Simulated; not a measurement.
## Nudged elastic band of Al₂HBrClF

The run: nudged elastic band of Al₂HBrClF. Method and program: RKS PBE/def2-SVP.

It belongs to a series of runs on one base structure; here: band between the two ends. Figures and captions count atoms from 1; the log counts them from 0 in places.

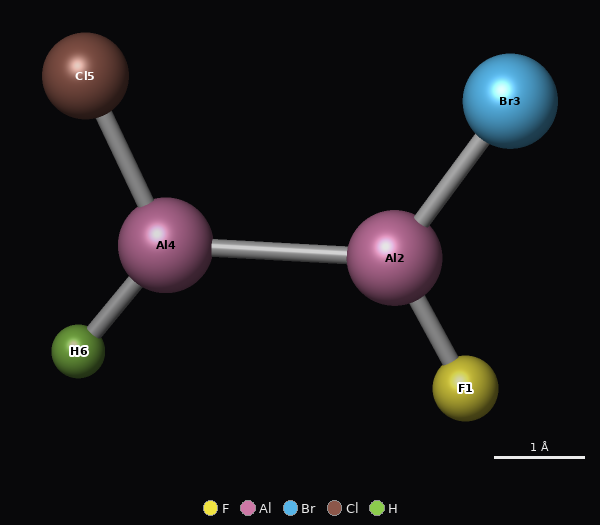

**Figure 1.** The structure as given in the input (ball-and-stick view, seen at a tilt; atoms are numbered from 1 in the order of the input). Sticks mark near contacts. Bond lengths as drawn: Al–Al 2.57 Å, Al–Br 2.27 Å, Al–Cl 2.12 Å, Al–F 1.68 Å and Al–H 1.60 Å.

The input
```yaml
crystal:
  periodic: [false, false, false]
  atoms:
    - { symbol: F, position_ang: [0.01219, -1.931507, 1.820748] }
    - { symbol: Al, position_ang: [0.60766, -0.956387, 0.585858] }
    - { symbol: Br, position_ang: [2.728185, -1.374914, -0.106158] }
    - { symbol: Al, position_ang: [-0.885763, 0.891787, -0.406342] }
    - { symbol: Cl, position_ang: [-0.043592, 2.050988, -1.973984] }
    - { symbol: H, position_ang: [-2.376579, 1.256033, 0.033679] }
basis:
  gaussian: { orbitals: def2-SVP }
hamiltonian:
  xc: pbe
neb:
  order_check: false
  images: 5
  f_tol: 0.03
  max_iterations: 60
  final_atoms:
    - { symbol: F, position_ang: [0.09289791, -0.80658435, 2.2853676] }
    - { symbol: Al, position_ang: [-0.59532099, -0.69580645, 0.75093779] }
    - { symbol: Br, position_ang: [1.17545792, -1.09056227, -0.99885855] }
    - { symbol: Al, position_ang: [0.20572436, 1.2827657, -0.62435268] }
    - { symbol: Cl, position_ang: [1.11769578, 2.70068858, -1.90331083] }
    - { symbol: H, position_ang: [-1.95435398, -1.45450121, 0.44401766] }
  initial_path:
    images:
      - { positions_ang: [[0.01219, -1.931507, 1.820748], [0.60766, -0.956387, 0.585858], [2.728185, -1.374914, -0.106158], [-0.885763, 0.891787, -0.406342], [-0.043592, 2.050988, -1.973984], [-2.376579, 1.256033, 0.033679]] }
      - { positions_ang: [[-0.16044647, -1.83549805, 1.8291173], [0.49305408, -0.86426254, 0.56163309], [2.63576898, -1.32800608, -0.11870267], [-0.87264737, 0.98970106, -0.48228287], [0.00203188, 2.13190789, -2.0711511], [-2.0556601, 0.84215772, 0.23518725]] }
      - { positions_ang: [[-0.33308294, -1.7394891, 1.8374866], [0.37844816, -0.77213809, 0.53740817], [2.54335295, -1.28109816, -0.13124733], [-0.85953173, 1.08761511, -0.55822374], [0.04765576, 2.21282778, -2.16831821], [-1.7347412, 0.42828245, 0.43669551]] }
      - { positions_ang: [[-0.50571941, -1.64348014, 1.8458559], [0.26384223, -0.68001363, 0.51318326], [2.45093693, -1.23419024, -0.143792], [-0.8464161, 1.18552917, -0.63416461], [0.09327965, 2.29374767, -2.26548531], [-1.4138223, 0.01440717, 0.63820376]] }
      - { positions_ang: [[-0.3061803, -1.36451488, 1.9923598], [-0.02254551, -0.6852779, 0.59243477], [2.02577726, -1.18631425, -0.42881418], [-0.49570261, 1.21794135, -0.63089397], [0.43475169, 2.42939464, -2.14476048], [-1.59399953, -0.47522896, 0.57347506]] }
      - { positions_ang: [[-0.1066412, -1.08554962, 2.1388637], [-0.30893325, -0.69054218, 0.67168628], [1.60061759, -1.13843826, -0.71383637], [-0.14498913, 1.25035353, -0.62762332], [0.77622373, 2.56504161, -2.02403566], [-1.77417675, -0.96486508, 0.50874636]] }
      - { positions_ang: [[0.09289791, -0.80658435, 2.2853676], [-0.59532099, -0.69580645, 0.75093779], [1.17545792, -1.09056227, -0.99885855], [0.20572436, 1.2827657, -0.62435268], [1.11769578, 2.70068858, -1.90331083], [-1.95435398, -1.45450121, 0.44401766]] }
```

Run on 2 threads of Arm Neoverse V1, 24 GiB of memory available, shared host.

Run as:
```bash
dft run input.yaml --threads 2 --pin off --max-ram 3072MiB --backend cpu --events-out ev --progress --plain --runs-dir out
```

What the program printed
```
Engine: dft, aarch64-unknown-linux-gnu
Functional definition: PBE
  parameter kappa = 0.804
  parameter beta = 0.06672455060314922
  exchange = pbe_x(kappa = kappa, mu = beta*pi^2/3)
  correlation = pbe_c(beta = beta)
1132 factors; their error is unknown
mean field evaluation 1: about -98454.0437 eV, gradient 4.0e1 eV
mean field evaluation 2: about -98422.6612 eV, gradient 1.4e2 eV
mean field evaluation 4: about -98456.9001 eV, gradient 8.9e0 eV
mean field evaluation 8: about -98457.1132 eV, gradient 1.2e-1 eV
mean field evaluation 16: about -98457.0096 eV, gradient 1.3e-4 eV
mean field -98457.00956752 eV, -3618.2283650482 hartree, gradient 4.1e-5 eV, S^2 0.000000; 0 other end points of the search recorded, 0 dependent functions left out
the calculation of the forces begins
reference -98457.00961022 eV, -3618.2283666174 hartree; 44, 44 occupied and 61, 61 virtual orbitals, 1132 factors
1132 factors; their error is unknown
mean field evaluation 32: about -98456.8806 eV, gradient 7.3e-4 eV
mean field -98456.88057607 eV, -3618.2236246998 hartree, gradient 7.0e-5 eV, S^2 0.000000; 0 other end points of the search recorded, 0 dependent functions left out
[... from here on the field's lines of each further geometry are left out, up to the last ...]
NEB iter   1: max|band force component| = 5.968e0 eV/Å  barrier→ = 3.7602 eV  barrier← = 3.6312 eV  Δτ_max = 0.2000 Å  (284 SCF iters)
NEB iter   2: max|band force component| = 3.020e0 eV/Å  barrier→ = 3.2738 eV  barrier← = 3.1448 eV  Δτ_max = 0.1982 Å  (188 SCF iters)
NEB iter   3: max|band force component| = 1.596e0 eV/Å  barrier→ = 2.6395 eV  barrier← = 2.5105 eV  Δτ_max = 0.1966 Å  (171 SCF iters)
NEB iter   4: max|band force component| = 1.476e0 eV/Å  barrier→ = 2.1874 eV  barrier← = 2.0584 eV  Δτ_max = 0.1993 Å  (149 SCF iters)
NEB iter   5: max|band force component| = 1.032e0 eV/Å  barrier→ = 1.7914 eV  barrier← = 1.6624 eV  Δτ_max = 0.2000 Å  (154 SCF iters)
NEB iter   6: max|band force component| = 7.564e-1 eV/Å  barrier→ = 1.4183 eV  barrier← = 1.2893 eV  Δτ_max = 0.2000 Å  (149 SCF iters)
NEB iter   7: max|band force component| = 6.112e-1 eV/Å  barrier→ = 1.1094 eV  barrier← = 0.9805 eV  Δτ_max = 0.2000 Å  (145 SCF iters)
NEB iter   8: max|band force component| = 6.098e-1 eV/Å  barrier→ = 0.9658 eV  barrier← = 0.8368 eV  Δτ_max = 0.0997 Å  (139 SCF iters)
NEB iter   9: max|band force component| = 4.256e-1 eV/Å  barrier→ = 0.8892 eV  barrier← = 0.7602 eV  CI = image 3  Δτ_max = 0.0998 Å  (142 SCF iters)
NEB iter  10: max|band force component| = 3.540e-1 eV/Å  barrier→ = 0.8521 eV  barrier← = 0.7231 eV  CI = image 3  Δτ_max = 0.2000 Å  (142 SCF iters)
NEB iter  11: max|band force component| = 2.699e-1 eV/Å  barrier→ = 0.8561 eV  barrier← = 0.7271 eV  CI = image 3  Δτ_max = 0.2000 Å  (139 SCF iters)
NEB iter  12: max|band force component| = 2.151e-1 eV/Å  barrier→ = 0.8803 eV  barrier← = 0.7513 eV  CI = image 3  Δτ_max = 0.1323 Å  (140 SCF iters)
NEB iter  13: max|band force component| = 1.696e-1 eV/Å  barrier→ = 0.8662 eV  barrier← = 0.7372 eV  CI = image 3  Δτ_max = 0.0491 Å  (140 SCF iters)
NEB iter  14: max|band force component| = 8.336e-2 eV/Å  barrier→ = 0.8617 eV  barrier← = 0.7327 eV  CI = image 3  Δτ_max = 0.0669 Å  (142 SCF iters)
NEB iter  15: max|band force component| = 9.085e-2 eV/Å  barrier→ = 0.8594 eV  barrier← = 0.7304 eV  CI = image 3  Δτ_max = 0.0450 Å  (143 SCF iters)
NEB iter  16: max|band force component| = 1.148e-1 eV/Å  barrier→ = 0.8593 eV  barrier← = 0.7303 eV  CI = image 3  Δτ_max = 0.0179 Å  (142 SCF iters)
NEB iter  17: max|band force component| = 6.690e-2 eV/Å  barrier→ = 0.8586 eV  barrier← = 0.7296 eV  CI = image 3  Δτ_max = 0.0117 Å  (146 SCF iters)
NEB iter  18: max|band force component| = 4.992e-2 eV/Å  barrier→ = 0.8585 eV  barrier← = 0.7295 eV  CI = image 3  Δτ_max = 0.0066 Å  (121 SCF iters)
NEB iter  19: max|band force component| = 3.564e-2 eV/Å  barrier→ = 0.8584 eV  barrier← = 0.7294 eV  CI = image 3  Δτ_max = 0.0016 Å  (109 SCF iters)
the calculation of the forces begins
reference -98456.74409712 eV, -3618.2186091909 hartree; 44, 44 occupied and 61, 61 virtual orbitals, 1132 factors
1132 factors; their error is unknown
mean field -98456.15118731 eV, -3618.1968201574 hartree, gradient 9.2e-6 eV, S^2 0.000000; 1 other end points of the search recorded, 0 dependent functions left out
the calculation of the forces begins
reference -98456.15122699 eV, -3618.1968216156 hartree; 44, 44 occupied and 61, 61 virtual orbitals, 1132 factors
NEB iter  20: max|band force component| = 1.707e-2 eV/Å  barrier→ = 0.8584 eV  barrier← = 0.7294 eV  CI = image 3  Δτ_max = 0.0000 Å  (237 SCF iters)
```

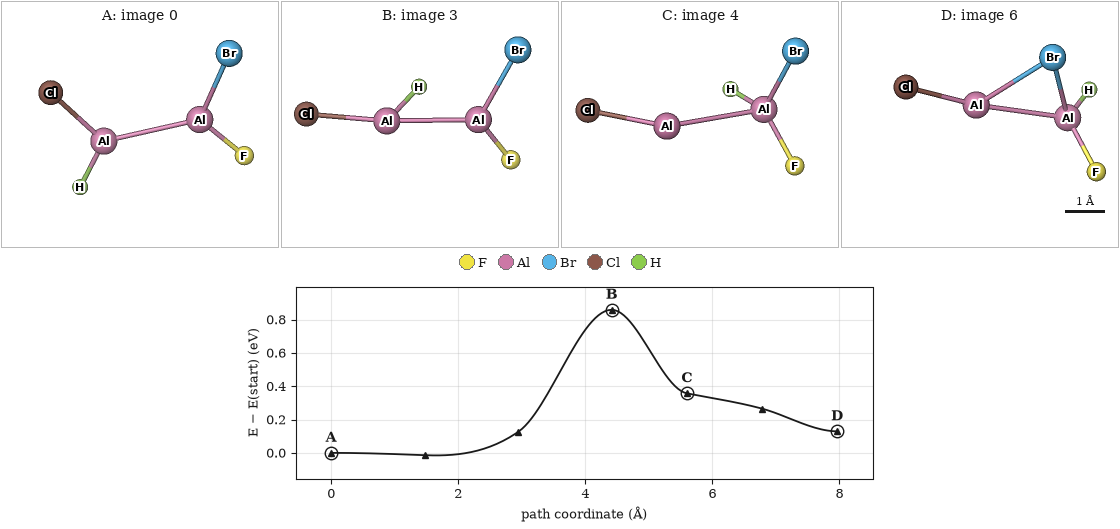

**Figure 2.** Images of the last band (counted from 0; ball-and-stick, seen at a tilt) above the energy along the path; the line is a cubic interpolation that uses the forces. The highest image is number 3, 0.858 eV above the start and 0.729 eV above the end (the climbing image); the end lies 0.129 eV above the start. The path is 7.96 Å long. The band converged in 20 iterations.

```
Total energy: -98456.15122699 eV, -3618.1968216156 hartree
Atom 0 at    -0.388306    -1.031372     2.216334 Å, force    -0.009716    -0.004236     0.014375 eV/Å
Atom 1 at     0.486884    -0.597011     0.850428 Å, force     0.008799     0.003973    -0.018877 eV/Å
Atom 2 at     1.972210    -2.043354    -0.061155 Å, force    -0.000971     0.001034     0.001253 eV/Å
Atom 3 at    -0.202359     1.241975    -0.497967 Å, force     0.003896     0.004047     0.002679 eV/Å
Atom 4 at    -0.899891     2.693887    -1.847222 Å, force    -0.001003    -0.001628     0.000050 eV/Å
Atom 5 at    -0.926438    -0.328125    -0.706616 Å, force    -0.001005    -0.003189     0.000519 eV/Å
Dipole moment:     0.037600     0.383890    -0.142481 e Å
this run last wrote the band of iteration 20 to [file]
```

The last band as extended XYZ (Å, eV, eV/Å)
```
6
Properties=species:S:1:pos:R:3:forces:R:3 image=0 energy=-98457.00957
F     0.0122   -1.9315    1.8207    0.0003   0.0012  -0.0015
Al    0.6077   -0.9564    0.5859    0.0008   0.0006  -0.0009
Br    2.7282   -1.3749   -0.1062   -0.0024   0.0005   0.0009
Al   -0.8858    0.8918   -0.4063    0.0019  -0.0025   0.0013
Cl   -0.0436    2.0510   -1.9740    0.0001  -0.0002   0.0000
H    -2.3766    1.2560    0.0337   -0.0007   0.0005   0.0002
6
Properties=species:S:1:pos:R:3:forces:R:3 image=1 energy=-98457.02350
F     0.3803   -1.3408    2.2423    0.0015   0.0030   0.0030
Al    0.6430   -0.8879    0.6431    0.0017   0.0020  -0.0001
Br    2.4348   -1.8222   -0.3937   -0.0070  -0.0058  -0.0018
Al   -0.9242    0.7956   -0.5036    0.0027   0.0014  -0.0003
Cl    0.0262    2.4520   -1.4377   -0.0049   0.0060   0.0039
H    -2.5180    0.7393   -0.5966    0.0061  -0.0066  -0.0048
6
Properties=species:S:1:pos:R:3:forces:R:3 image=2 energy=-98456.88322
F     0.3647   -0.9488    2.4458    0.1011   0.0193   0.0499
Al    0.7489   -0.6623    0.8341    0.0423  -0.0015   0.0233
Br    1.9794   -2.2258   -0.2684    0.0699   0.0015   0.0476
Al   -0.6470    0.8801   -0.6129   -0.1235  -0.1006  -0.0416
Cl   -0.5093    2.8664   -1.3307    0.1179   0.0175   0.0775
H    -1.8946    0.0264   -1.1141   -0.2078   0.0638  -0.1567
6
Properties=species:S:1:pos:R:3:forces:R:3 image=3 energy=-98456.15119
F    -0.3883   -1.0314    2.2163   -0.0097  -0.0042   0.0144
Al    0.4869   -0.5970    0.8504    0.0088   0.0040  -0.0189
Br    1.9722   -2.0434   -0.0612   -0.0010   0.0010   0.0013
Al   -0.2024    1.2420   -0.4980    0.0039   0.0040   0.0027
Cl   -0.8999    2.6939   -1.8472   -0.0010  -0.0016   0.0001
H    -0.9264   -0.3281   -0.7066   -0.0010  -0.0032   0.0005
6
Properties=species:S:1:pos:R:3:forces:R:3 image=4 energy=-98456.65239
F    -0.2770   -0.7878    2.2688    0.0110   0.0103  -0.0010
Al   -0.0223   -0.9094    0.6091   -0.0385  -0.0215  -0.0178
Br    1.8644   -1.9624   -0.1171    0.0121   0.0232  -0.0034
Al    0.2457    1.5830   -0.4631    0.0257   0.0263   0.0057
Cl   -0.4619    2.8795   -1.9914    0.0149   0.0127  -0.0081
H    -1.3068   -0.8669   -0.3525   -0.0252  -0.0510   0.0247
6
Properties=species:S:1:pos:R:3:forces:R:3 image=5 energy=-98456.74405
F    -0.0199   -0.8037    2.3338    0.0108  -0.0039   0.0040
Al   -0.2951   -0.8828    0.6744   -0.0175   0.0016   0.0053
Br    1.4697   -1.6659   -0.6121    0.0025   0.0555  -0.0261
Al    0.2139    1.5039   -0.4883   -0.0247  -0.0015   0.0010
Cl    0.4510    2.8761   -2.0889    0.0567  -0.0063  -0.0136
H    -1.7774   -1.0916    0.1349   -0.0278  -0.0454   0.0294
6
Properties=species:S:1:pos:R:3:forces:R:3 image=6 energy=-98456.88058
F     0.0929   -0.8066    2.2854   -0.0007   0.0012   0.0018
Al   -0.5953   -0.6958    0.7509    0.0032   0.0025   0.0046
Br    1.1755   -1.0906   -0.9989    0.0011   0.0042  -0.0047
Al    0.2057    1.2828   -0.6244    0.0073   0.0058  -0.0076
Cl    1.1177    2.7007   -1.9033   -0.0049  -0.0095   0.0074
H    -1.9544   -1.4545    0.4440   -0.0061  -0.0041  -0.0015
```

Key numbers

- outcome: converged
- highest image above the start: 0.858 eV
- highest image above the end: 0.729 eV
- wall time: 3.2 min (CPU time 6.2 min)
- peak memory: 0.15 GiB

Remarks

Whether the highest image is a saddle point, and of what order, was not checked.
